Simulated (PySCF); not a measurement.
**C2H7AlSi (SMILES [AlH2]/[CH]=C/[SiH3]): MP2/STO-3G**

What is the vertical ionisation energy of C2H7AlSi at MP2/STO-3G? Input form: a Python script.

The results are computed with PySCF 2.14.0.

### 1 Starting point

C2H7AlSi: 11 atoms, total charge 0, spin state singlet. SMILES: `[AlH2]/[CH]=C/[SiH3]`. The shape comes from GFN2-xTB, which is rough for such elements, and wasn't checked as a minimum.

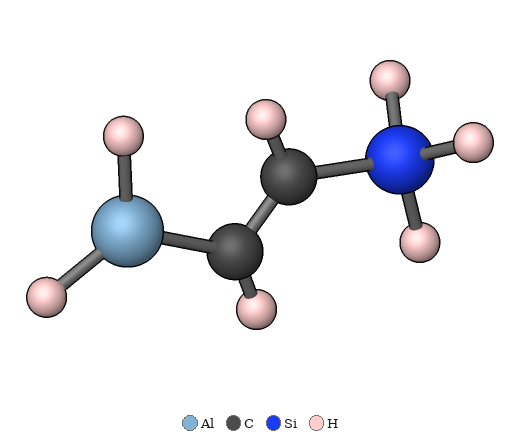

The structure, seen from a chosen angle (aluminium light blue, carbon dark grey, silicon blue, hydrogen pink).

### 2 A single-point energy at MP2/STO-3G

File job.py:

```python
from pyscf import gto, mp

mol = gto.Mole()
mol.atom = '''
Al     1.324720     1.368210     1.614650
C      0.685630     0.728120    -0.144290
C     -0.226990    -0.241780     0.038160
Si    -1.155040    -1.194440    -1.296730
H      2.372860     2.474850     1.918240
H      0.697150     0.675110     2.854860
H      0.931080     1.007600    -1.168440
H     -0.458580    -0.508350     1.075110
H     -2.593670    -0.973310    -1.123010
H     -0.725040    -0.714350    -2.612170
H     -0.852120    -2.621660    -1.156390
'''
mol.max_memory = 1860
mol.basis = 'sto-3g'
mol.verbose = 3
mol.charge = 0
mol.build()

myscf = mol.RHF()
myscf.conv_tol = 1e-10
myscf.kernel()
if not myscf.converged:
    myscf = myscf.newton().run(myscf.mo_coeff, myscf.mo_occ)

pt = mp.MP2(myscf, frozen=12).run()
e_tot = pt.e_tot
print(f'total energy: {e_tot:.8f} hartree')
```

On the command line:

```console
$ OMP_NUM_THREADS=1 python job.py
```

Standard output:

```text
converged SCF energy = -603.451809722723
E(RMP2) = -603.647307766535  E_corr = -0.195498043812036
E(SCS-RMP2) = -603.664680508701  E_corr = -0.212870785978507
total energy: -603.64730777 hartree
```

It took 0.99 s on 1 thread of Arm Neoverse V1, shared host; peak memory 0.12 GiB.

### 3 The doublet cation, same level

File run.py:

```python
from pyscf import gto, scf, mp

system = gto.M(
    atom='''
Al   1.324720   1.368210   1.614650
C    0.685630   0.728120  -0.144290
C   -0.226990  -0.241780   0.038160
Si  -1.155040  -1.194440  -1.296730
H    2.372860   2.474850   1.918240
H    0.697150   0.675110   2.854860
H    0.931080   1.007600  -1.168440
H   -0.458580  -0.508350   1.075110
H   -2.593670  -0.973310  -1.123010
H   -0.725040  -0.714350  -2.612170
H   -0.852120  -2.621660  -1.156390
''',
    basis='sto-3g',
    max_memory=1860,
    spin=1,
    verbose=3,
    charge=1,
)

myscf = scf.UHF(system)
myscf.conv_tol = 1e-10
myscf.kernel()
if not myscf.converged:
    myscf = myscf.newton().run(myscf.mo_coeff, myscf.mo_occ)

pt = mp.MP2(myscf, frozen=12).run()
e_final = pt.e_tot
print(f'total energy: {e_final:.8f} hartree')
```

On the command line:

```console
$ OMP_NUM_THREADS=1 python run.py
```

Standard output:

```text
SCF not converged.
SCF energy = -603.193218956707 after 50 cycles  <S^2> = 0.84254753  2S+1 = 2.0905
converged SCF energy = -603.204371630817  <S^2> = 1.1014532  2S+1 = 2.3250403
E(UMP2) = -603.374476497847  E_corr = -0.170104867029236
E(SCS-UMP2) = -603.387223160483  E_corr = -0.182851529665498
total energy: -603.37447650 hartree
```

Run time: 1.4 s. Hardware: 1 thread of Arm Neoverse V1, shared host; peak memory 0.12 GiB.

### 4 Outcome

At MP2/STO-3G, 12 core orbitals frozen:

```
                                                                  quantity          value
                                            singlet C2H7AlSi: total energy  -603.64731 Eh
                    singlet C2H7AlSi: dipole moment (Hartree–Fock density)         0.38 D
                     singlet C2H7AlSi: HOMO energy (Hartree–Fock orbitals)       -7.76 eV
                     singlet C2H7AlSi: LUMO energy (Hartree–Fock orbitals)        7.70 eV
                   singlet C2H7AlSi: HOMO–LUMO gap (Hartree–Fock orbitals)       15.47 eV
            singlet C2H7AlSi: correlation energy (12 core orbitals frozen)     -195.5 mEh
                                              doublet cation: total energy  -603.37448 Eh
doublet cation: HOMO energy (Hartree–Fock orbitals) (highest over α and β)      -14.90 eV
 doublet cation: LUMO energy (Hartree–Fock orbitals) (lowest over α and β)       -5.83 eV
              doublet cation: correlation energy (12 core orbitals frozen)     -170.1 mEh
                         doublet cation: ⟨S²⟩ of the reference determinant          1.101
                        vertical ionisation energy (to the doublet cation)       7.424 eV
```

**Reading.** The vertical ionisation energy comes to 7.42 eV (171 kcal/mol). In a minimal basis such a difference can be off by several eV, whatever the method. Mulliken charges (singlet C2H7AlSi) of the mean-field density run from -0.31 on C2 to +0.91 on Al1; they depend strongly on the basis. ⟨S²⟩ (doublet cation) is 1.10 where a pure doublet has 0.75: the reference is spin-contaminated. Mulliken charges (doublet cation) of the mean-field density run from -0.20 on C3 to +1.05 on Al1; they depend strongly on the basis.
